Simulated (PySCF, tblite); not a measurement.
# C8H13P: geometry, infrared bands and NMR shifts

What infrared bands and NMR shifts should C8H13P (`CC#CP(/C=C\C)CC`) show?

The runs use tblite 0.8.0 and PySCF 2.14.0, with density-fitted response routines of our own; the level of theory stands in each step. All values are computed, except where a source is named. Atoms are numbered from 0 throughout.

## 1. The molecule as given

22 atoms, charge 0, multiplicity 1; geometry from: force field or distance geometry start.

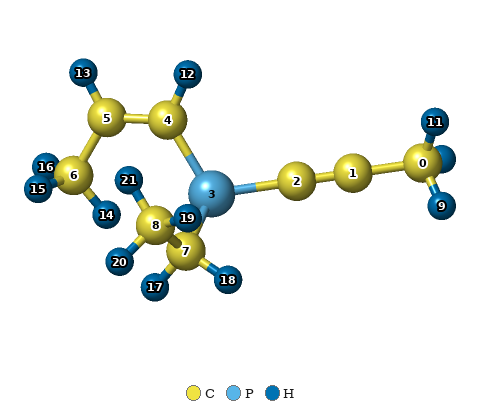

As it starts; carbon yellow, phosphorus blue, hydrogen blue, atoms numbered.

## 2. Optimising the geometry with GFN2-xTB

Job settings and geometry (Å):

```
{"job": {"kind": "relax", "xc": "GFN2-xTB", "basis": "xTB"}, "charge": 0, "multiplicity": 1}
C      4.482000    -0.722400    -0.611200
C      3.025800    -0.415500    -0.563100
C      1.848300    -0.168600    -0.521700
P      0.070600     0.202700    -0.466300
C     -0.352200     1.385700     0.849700
C     -1.493200     2.113000     0.814000
C     -2.462900     1.967700    -0.305000
C     -0.962300    -1.293300    -0.539500
C     -1.573100    -1.759000     0.744100
H      4.536200    -1.721200    -1.073500
H      5.020900    -0.002200    -1.245900
H      4.896900    -0.805700     0.424200
H      0.294300     1.574100     1.719900
H     -1.688000     2.806600     1.609000
H     -2.013800     1.479100    -1.193800
H     -3.359200     1.404000     0.082400
H     -2.836900     2.955500    -0.660200
H     -1.742400    -1.154300    -1.345300
H     -0.337700    -2.140000    -0.942200
H     -0.995200    -2.520900     1.288000
H     -2.559500    -2.227500     0.466900
H     -1.808900    -0.938500     1.468700
```

The run is started by

```bash
$ OMP_NUM_THREADS=1 python probes_run.py task.json out
```

This one command runs all jobs of the session in turn.

The program printed:

```text
step      E/eV     max force
  0    -710.99034    3.508
  1    -711.32606    3.498
  2    -711.51850    3.095
  3    -711.69686    0.974
  4    -711.78370    0.970
  5    -711.83075    0.739
  6    -711.87313    0.587
  7    -711.91397    0.569
  8    -711.95597    0.730
  9    -711.99413    0.492
 10    -712.01800    0.310
 11    -712.03116    0.283
 12    -712.04178    0.293
 13    -712.05231    0.238
 14    -712.06276    0.278
 15    -712.07311    0.305
 16    -712.08330    0.252
 17    -712.09320    0.213
 18    -712.10302    0.265
 19    -712.11367    0.284
 20    -712.12527    0.250
 21    -712.13601    0.230
 22    -712.14444    0.213
 23    -712.15146    0.196
 24    -712.15748    0.192
 25    -712.16296    0.147
 26    -712.16865    0.182
 27    -712.17439    0.173
 28    -712.18041    0.205
 29    -712.18751    0.197
 30    -712.19652    0.283
 31    -712.20638    0.306
 32    -712.21441    0.220
 33    -712.22064    0.165
 34    -712.22733    0.273
 35    -712.23574    0.286
 36    -712.24478    0.280
 37    -712.25237    0.194
 38    -712.25904    0.167
 39    -712.26463    0.149
 40    -712.26919    0.134
 41    -712.27311    0.153
 42    -712.27622    0.121
 43    -712.27928    0.146
 44    -712.28269    0.121
 45    -712.28674    0.123
 46    -712.28989    0.146
 47    -712.29271    0.151
 48    -712.29543    0.124
 49    -712.29813    0.101
 50    -712.30041    0.090
 51    -712.30272    0.109
 52    -712.30498    0.094
 53    -712.30754    0.119
 54    -712.30968    0.090
 55    -712.31142    0.083
 56    -712.31309    0.096
 57    -712.31506    0.115
 58    -712.31696    0.119
 59    -712.31849    0.106
 60    -712.31964    0.083
 61    -712.32079    0.105
 62    -712.32213    0.118
 63    -712.32349    0.081
 64    -712.32466    0.067
 65    -712.32564    0.076
 66    -712.32661    0.122
 67    -712.32769    0.105
 68    -712.32911    0.070
 69    -712.33002    0.069
 70    -712.33111    0.111
 71    -712.33217    0.111
 72    -712.33315    0.065
 73    -712.33385    0.068
 74    -712.33439    0.062
 75    -712.33491    0.075
 76    -712.33551    0.065
 77    -712.33624    0.067
 78    -712.33715    0.087
 79    -712.33827    0.094
 80    -712.33965    0.124
 81    -712.34126    0.112
 82    -712.34309    0.074
 83    -712.34507    0.101
 84    -712.34723    0.100
 85    -712.34937    0.118
 86    -712.35128    0.174
 87    -712.35260    0.105
 88    -712.35387    0.100
 89    -712.35500    0.113
 90    -712.35644    0.107
 91    -712.35706    0.087
 92    -712.35807    0.062
 93    -712.35855    0.054
 94    -712.35910    0.051
 95    -712.35962    0.056
 96    -712.36005    0.042
 97    -712.36034    0.037
 98    -712.36060    0.032
 99    -712.36088    0.050
100    -712.36118    0.056
101    -712.36150    0.055
102    -712.36180    0.041
103    -712.36212    0.044
104    -712.36251    0.056
105    -712.36301    0.064
106    -712.36359    0.066
107    -712.36408    0.044
108    -712.36435    0.036
109    -712.36449    0.028
110    -712.36462    0.026
111    -712.36478    0.027
112    -712.36493    0.027
113    -712.36503    0.023
114    -712.36508    0.019
115    -712.36512    0.016
116    -712.36517    0.014
117    -712.36521    0.013
118    -712.36524    0.014
119    -712.36527    0.015
120    -712.36533    0.021
121    -712.36540    0.022
122    -712.36549    0.021
123    -712.36557    0.019
124    -712.36566    0.017
125    -712.36575    0.020
126    -712.36584    0.021
127    -712.36591    0.017
128    -712.36595    0.014
129    -712.36598    0.012
130    -712.36600    0.011
131    -712.36601    0.009
```

The steps of the relaxation: (not every step is listed)

| step | energy from step 0 (eV) | largest force (eV/Å) |
| --- | --- | --- |
| 0 | 0.0000 | 3.5084 |
| 1 | -0.3357 | 3.4982 |
| 2 | -0.5282 | 3.0953 |
| 3 | -0.7065 | 0.9738 |
| 4 | -0.7934 | 0.9696 |
| 5 | -0.8404 | 0.7386 |
| 6 | -0.8828 | 0.5870 |
| 7 | -0.9236 | 0.5688 |
| 8 | -0.9656 | 0.7295 |
| 19 | -1.1233 | 0.2839 |
| 30 | -1.2062 | 0.2834 |
| 41 | -1.2828 | 0.1531 |
| 52 | -1.3146 | 0.0944 |
| 63 | -1.3332 | 0.0810 |
| 74 | -1.3441 | 0.0617 |
| 85 | -1.3590 | 0.1181 |
| 96 | -1.3697 | 0.0425 |
| 107 | -1.3737 | 0.0436 |
| 118 | -1.3749 | 0.0136 |
| 126 | -1.3755 | 0.0212 |
| 127 | -1.3756 | 0.0175 |
| 128 | -1.3756 | 0.0136 |
| 129 | -1.3756 | 0.0116 |
| 130 | -1.3757 | 0.0110 |
| 131 | -1.3757 | 0.0091 |

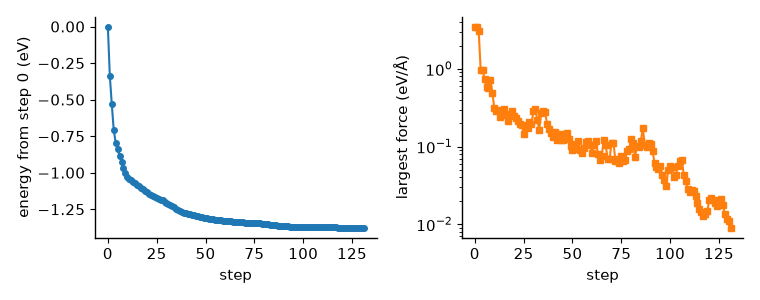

Energy and largest force along the relaxation.

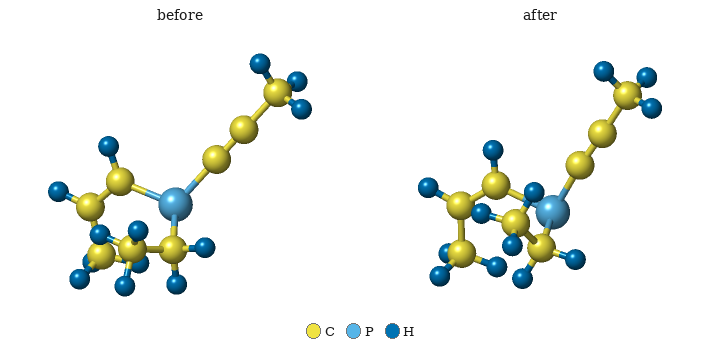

The geometry before (left) and after (right).

Distances of close pairs at the start and the end, largest changes first:

| bond | before (Å) | after (Å) | change (Å) |
| --- | --- | --- | --- |
| P3–C7 | 1.819 | 1.875 | +0.056 |
| C2–P3 | 1.817 | 1.766 | -0.051 |
| C0–C1 | 1.489 | 1.446 | -0.043 |
| C8–H20 | 1.127 | 1.089 | -0.037 |
| C6–H15 | 1.127 | 1.091 | -0.037 |
| C7–H17 | 1.130 | 1.094 | -0.036 |
| C7–H18 | 1.127 | 1.094 | -0.032 |
| C8–H21 | 1.120 | 1.089 | -0.031 |

The next job starts from the end point, and lists it.

## 3. Infrared spectrum with GFN2-xTB

Job settings and geometry (Å):

```
{"job": {"kind": "ir", "xc": "GFN2-xTB", "basis": "xTB"}, "charge": 0, "multiplicity": 1}
C      4.044821    -0.940928    -0.220089
C      2.689623    -0.505564    -0.476526
C      1.544151    -0.167686    -0.639449
P     -0.064933     0.412980    -1.077448
C     -0.400385     1.323282     0.474173
C     -1.508778     2.020633     0.687351
C     -2.645225     2.117651    -0.270862
C     -1.007661    -1.167024    -0.715254
C     -0.798133    -1.736170     0.679982
H      4.193352    -1.944676    -0.619027
H      4.749839    -0.262904    -0.701670
H      4.242514    -0.954048     0.852343
H      0.396043     1.315653     1.208519
H     -1.636082     2.559637     1.620108
H     -2.371565     1.679617    -1.229725
H     -3.517921     1.593813     0.121100
H     -2.925584     3.159679    -0.421022
H     -2.067132    -0.955342    -0.885583
H     -0.689469    -1.889766    -1.472952
H      0.259806    -1.917379     0.861587
H     -1.334218    -2.678455     0.787421
H     -1.163474    -1.043617     1.436172
```

The program printed:

```text
mode    cm-1     km/mol
  1      24.8      0.05
  2      41.9      0.38
  3      64.8      0.94
  4      70.5      0.26
  5     105.2      0.39
  6     143.2      0.32
  7     172.9      0.71
  8     193.2      0.14
  9     220.7      1.16
 10     250.1      1.20
 11     260.2      1.57
 12     289.5      0.28
 13     328.0      0.35
 14     345.3      2.11
 15     427.4      1.37
 16     509.5      1.89
 17     584.6     22.59
 18     650.0     14.25
 19     710.4     31.60
 20     739.2     14.27
 21     765.2     35.29
 22     909.8      0.65
 23     979.8     12.16
 24     996.8      5.77
 25    1012.2      6.14
 26    1018.5      6.21
 27    1021.3      6.82
 28    1037.8      0.74
 29    1063.4      5.43
 30    1070.0     11.90
 31    1097.5      2.09
 32    1207.9      3.21
 33    1232.2      3.02
 34    1263.9      8.81
 35    1304.9     14.83
 36    1386.7      0.70
 37    1396.1      9.05
 38    1406.3      1.44
 39    1447.4      0.19
 40    1454.1      4.99
 41    1455.4      5.18
 42    1467.0      4.18
 43    1476.0      7.63
 44    1495.8      2.53
 45    1501.5      1.30
 46    1677.7     26.73
 47    2317.9     89.59
 48    2939.7     24.65
 49    2954.6     20.11
 50    2988.9     25.02
 51    2993.3     24.11
 52    2996.6     22.09
 53    3004.3     37.82
 54    3007.2     55.17
 55    3009.1      0.56
 56    3012.2     23.22
 57    3020.0     59.80
 58    3024.1     24.60
 59    3029.1      8.45
 60    3033.9     78.95
```

The strongest bands and the atoms that carry them (share of the mass-weighted mode):

| cm⁻¹ | km/mol | atoms |
| --- | --- | --- |
| 710 | 31.6 | H12 36 %, H13 26 %, C4 11 % |
| 765 | 35.3 | H18 18 %, H17 17 %, C4 14 %, P3 12 % |
| 1678 | 26.7 | C5 54 %, C4 40 % |
| 2318 | 89.6 | C1 54 %, C2 45 % |
| 3004 | 37.8 | H9 44 %, H10 37 %, H11 17 % |
| 3007 | 55.2 | H20 87 % |
| 3020 | 59.8 | H12 35 %, H14 28 %, H13 22 % |
| 3034 | 79.0 | H12 51 %, H13 32 % |

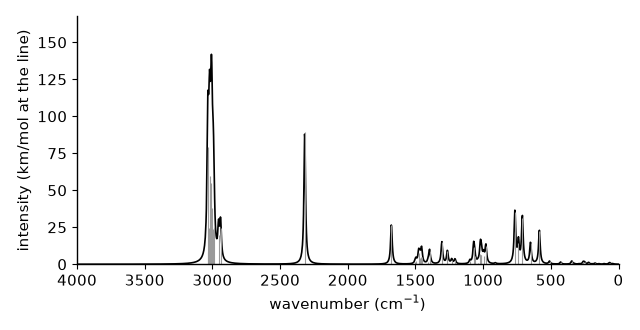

The infrared spectrum from these modes, unscaled. Lines are broadened to a width of 14 cm⁻¹ (Lorentzian).

## 4. Shielding tensors: PBE0/pcSseg-1

Same as in step 3 but for these lines:

```diff
@@ -1,2 +1,2 @@
-{"job": {"kind": "ir", "xc": "GFN2-xTB", "basis": "xTB"}, "charge": 0, "multiplicity": 1}
+{"job": {"kind": "nmr", "xc": "PBE0", "basis": "pcSseg-1"}, "charge": 0, "multiplicity": 1}
 C      4.044821    -0.940928    -0.220089
```

Level: GIAO PBE0/pcSseg-1 NMR shielding, non-relativistic, gas phase.

The program printed:

```text
coarse grid: 18376 points
cycle   1  E = -653.2517423085  dE =  9.687e-01  |g| = 5.178e-01  |ddm| = 4.535e+00
cycle   2  E = -653.2393272828  dE =  1.242e-02  |g| = 5.638e-01  |ddm| = 1.187e+00
cycle   3  E = -653.3193500198  dE = -8.002e-02  |g| = 1.324e-01  |ddm| = 6.636e-01
cycle   4  E = -653.3228172248  dE = -3.467e-03  |g| = 5.952e-02  |ddm| = 1.592e-01
cycle   5  E = -653.3236855381  dE = -8.683e-04  |g| = 1.185e-02  |ddm| = 5.952e-02
cycle   6  E = -653.3237203475  dE = -3.481e-05  |g| = 3.669e-03  |ddm| = 1.769e-02
cycle   7  E = -653.3237234425  dE = -3.095e-06  |g| = 1.207e-03  |ddm| = 4.627e-03
final grid: 171432 points
cycle   8  E = -653.3803094757  dE = -4.913e-05  |g| = 9.655e-03  |ddm| = 5.312e-02
cycle   9  E = -653.3803001738  dE =  9.302e-06  |g| = 1.138e-02  |ddm| = 1.833e-02
cycle  10  E = -653.3803331893  dE = -3.302e-05  |g| = 1.524e-03  |ddm| = 1.070e-02
cycle  11  E = -653.3803337509  dE = -5.616e-07  |g| = 4.583e-04  |ddm| = 1.820e-03
cycle  12  E = -653.3803337943  dE = -4.345e-08  |g| = 1.944e-04  |ddm| = 6.045e-04
cycle  13  E = -653.3803338029  dE = -8.611e-09  |g| = 6.365e-05  |ddm| = 2.022e-04
cycle  14  E = -653.3803338040  dE = -1.017e-09  |g| = 1.494e-05  |ddm| = 7.838e-05
cycle  15  E = -653.3803338040  dE = -5.230e-11  |g| = 3.558e-06  |ddm| = 2.151e-05
converged SCF energy = -653.3803338040

GIAO shielding tensors (ppm)
atom      isotropic    diamagn.    paramagn.     s11        s22        s33       span
  0 C      180.681     254.358     -73.677    172.287    172.905    196.852     24.565
  1 C       77.173     275.632    -198.459    -12.203     -4.076    247.796    259.999
  2 C      101.940     270.256    -168.317     10.712     18.861    276.246    265.534
  3 P      389.901     967.683    -577.782    337.276    394.125    438.301    101.024
  4 C       47.055     262.974    -215.919    -58.455     64.043    135.577    194.032
  5 C       41.148     255.284    -214.135    -79.500     43.249    159.696    239.196
  6 C      166.425     250.346     -83.921    151.870    164.075    183.329     31.459
  7 C      160.210     252.409     -92.199    148.779    161.750    170.100     21.321
  8 C      175.209     249.052     -73.844    165.593    173.980    186.053     20.460
  9 H       29.579      28.767       0.811     24.459     27.974     36.303     11.843
 10 H       29.562      27.000       2.563     24.309     27.716     36.661     12.352
 11 H       29.503      31.362      -1.859     24.232     28.195     36.084     11.852
 12 H       25.384      35.178      -9.794     22.760     24.045     29.348      6.589
 13 H       25.199      31.616      -6.417     22.982     24.285     28.330      5.348
 14 H       29.522      31.600      -2.078     24.717     31.024     32.826      8.109
 15 H       30.060      29.201       0.859     26.286     28.148     35.746      9.461
 16 H       29.912      26.923       2.989     26.029     26.956     36.752     10.723
 17 H       30.166      32.667      -2.501     25.858     28.822     35.818      9.960
 18 H       30.238      31.784      -1.546     26.041     28.071     36.603     10.561
 19 H       29.996      32.909      -2.912     24.479     30.358     35.151     10.672
 20 H       30.619      29.660       0.959     25.540     27.623     38.693     13.153
 21 H       30.342      32.491      -2.150     25.202     30.726     35.096      9.894
```

Wall time 2.9 min (1 thread, shared host).

The references, computed at this level on geometries of the same kind, shield at (ppm): 1H TMS 31.72, 13C TMS 186.9, 31P H3PO4 318.4. Their shielding less the atom's gives the shift. The references are single molecules in the gas phase, so shifts against H2O, NH3, PH3, H3PO4 or CFCl3 are not on the usual liquid scales and can be off by tens of ppm. Atoms listed in one row are averaged.

| atoms | environment | σ (ppm) | δ (ppm) | δ scaled to CDCl3 |
| --- | --- | --- | --- | --- |
| C5 | alkene CH | 41.1 | 145.8 | 140.4 |
| C4 | alkene CH | 47.1 | 139.9 | 134.6 |
| C1 | alkyne carbon | 77.2 | 109.8 | 105.2 |
| C2 | alkyne carbon | 101.9 | 85.0 | 81.0 |
| C7 | sp3 CH2 bonded to P | 160.2 | 26.7 | 24.2 |
| C6 | allylic methyl carbon | 166.4 | 20.5 | 18.1 |
| C8 | methyl carbon | 175.2 | 11.7 | 9.5 |
| C0 | propargylic methyl carbon | 180.7 | 6.2 | 4.2 |
| H13 | hydrogen on an alkene CH | 25.20 | 6.52 | 6.25 |
| H12 | hydrogen on an alkene CH | 25.38 | 6.33 | 6.08 |
| H9, H10, H11 | hydrogen on a propargylic methyl carbon | 29.55 | 2.17 | 2.15 |
| H14, H15, H16 | hydrogen on an allylic methyl carbon | 29.83 | 1.89 | 1.88 |
| H17, H18 | hydrogen on an sp3 CH2 bonded to P | 30.20 | 1.51 | 1.53 |
| H19, H20, H21 | hydrogen on a methyl carbon | 30.32 | 1.40 | 1.42 |
| P3 | phosphorus bonded to 3 C | 389.9 | -71.5 | – |

The scaled column applies a straight-line fit of computed shieldings to shifts measured in CDCl3 (root-mean-square error 0.16 ppm for H, 1.9 ppm for C).

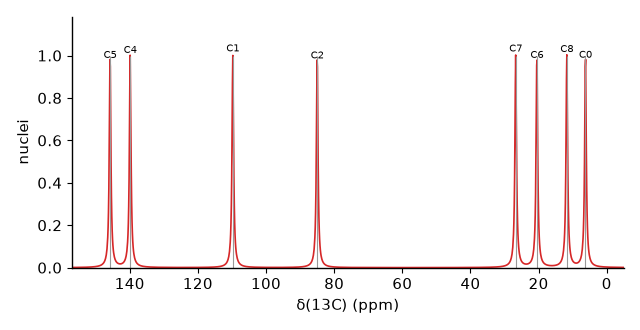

13C lines at the computed shifts, without couplings. Lines are broadened to a width of 0.56 ppm (Lorentzian).

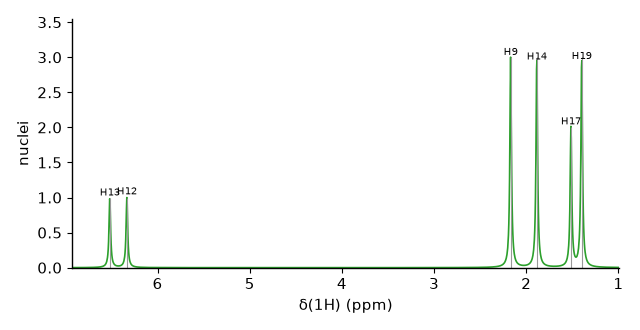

1H lines at the computed shifts, without couplings. Lines are broadened to a width of 0.02 ppm (Lorentzian).

Charges from the same density, by scheme (e):

| atoms | Mulliken | IAO | Hirshfeld | ESP fit |
| --- | --- | --- | --- | --- |
| C0 | -0.17 | -0.44 | -0.10 | -0.50 |
| C1 | -0.36 | -0.03 | -0.04 | 0.06 |
| C2 | -0.26 | -0.32 | -0.13 | -0.05 |
| P3 | 0.53 | 0.55 | 0.18 | -0.22 |
| C4 | -0.38 | -0.36 | -0.10 | -0.10 |
| C5 | -0.16 | -0.12 | -0.03 | -0.03 |
| C6 | -0.25 | -0.43 | -0.12 | -0.19 |
| C7 | -0.42 | -0.42 | -0.11 | -0.02 |
| C8 | -0.27 | -0.42 | -0.13 | -0.23 |

IAO charges:

C0 -0.44; C1 -0.03; C2 -0.32; P3 0.55; C4 -0.36; C5 -0.12; C6 -0.43; C7 -0.42; C8 -0.42; H9 0.17; H10 0.17; H11 0.17; H12 0.16; H13 0.14; H14 0.14; H15 0.15; H16 0.15; H17 0.14; H18 0.15; H19 0.14; H20 0.14; H21 0.14

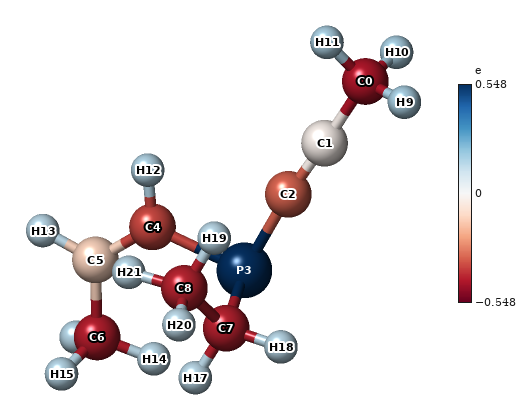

IAO charges, as colours on the atoms.

Mayer bond orders: C0–C1 1.20, C1–C2 2.73, C2–P3 0.94, P3–C4 0.93, C4–C5 1.91, C5–C6 1.06, P3–C7 0.97, C7–C8 1.03.

The fields below are evaluated on a grid from the run's orbitals.

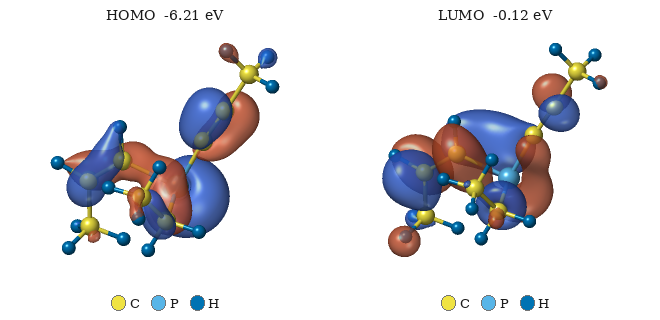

PBE0/pcSseg-1 orbitals near the gap, drawn at the value that encloses 70 % of each; the two colours are the two signs.

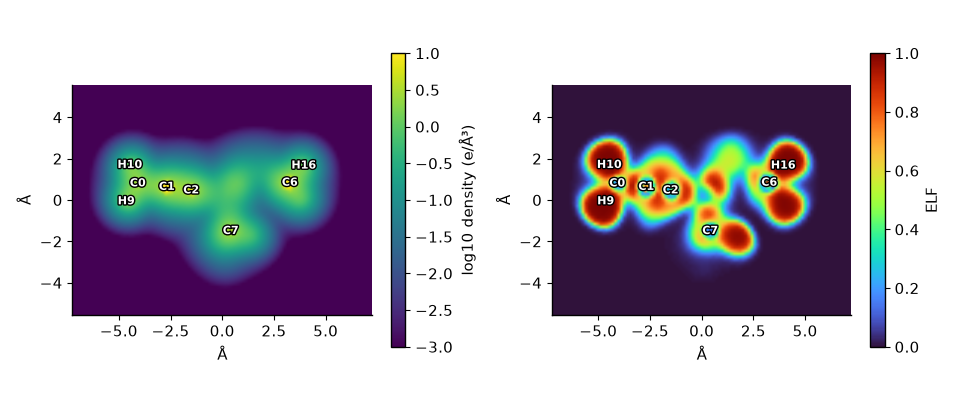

Density (left) and ELF (right) in a plane through or near 8 of the atoms.

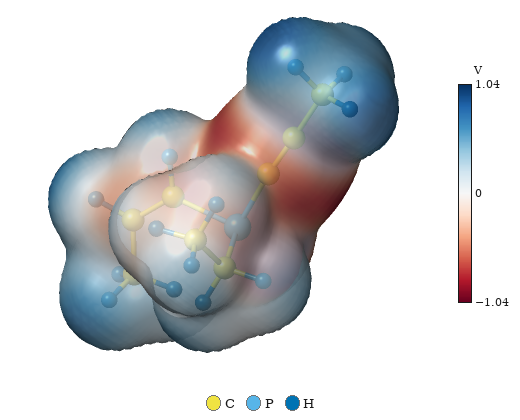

Electrostatic potential on the surface of density 0.002 e/bohr³; red is low, blue high. It runs from -1.04 V near P3 to 0.85 V near H9.

## 5. What came out

```
                                                              quantity                                                 value
                             strongest single infrared mode (GFN2-xTB)                                  2318 cm⁻¹, 90 km/mol
                                          zero-point energy (GFN2-xTB)                                        113.8 kcal/mol
                                13C shifts against TMS (PBE0/pcSseg-1)  145.8, 139.9, 109.8, 85.0, 26.7, 20.5, 11.7, 6.2 ppm
1H shifts against TMS (PBE0/pcSseg-1, means over atoms taken as alike)                6.52, 6.33, 2.17, 1.89, 1.51, 1.40 ppm
                              31P shifts against H3PO4 (PBE0/pcSseg-1)                                             -71.5 ppm
                                 surface potential, least and greatest                                    -1.04 V and 0.85 V
```

Relaxing lowered the energy by 1.376 eV in 131 steps; the close pair that moved most is P3–C7, from 1.819 to 1.875 Å. All 60 modes are real, so the xTB geometry is a minimum. The strongest single mode, at 2318 cm⁻¹, moves mainly C1 and C2. Unscaled tight-binding wavenumbers are off by several per cent, some by more. Its intensities can rank the bands wrongly.
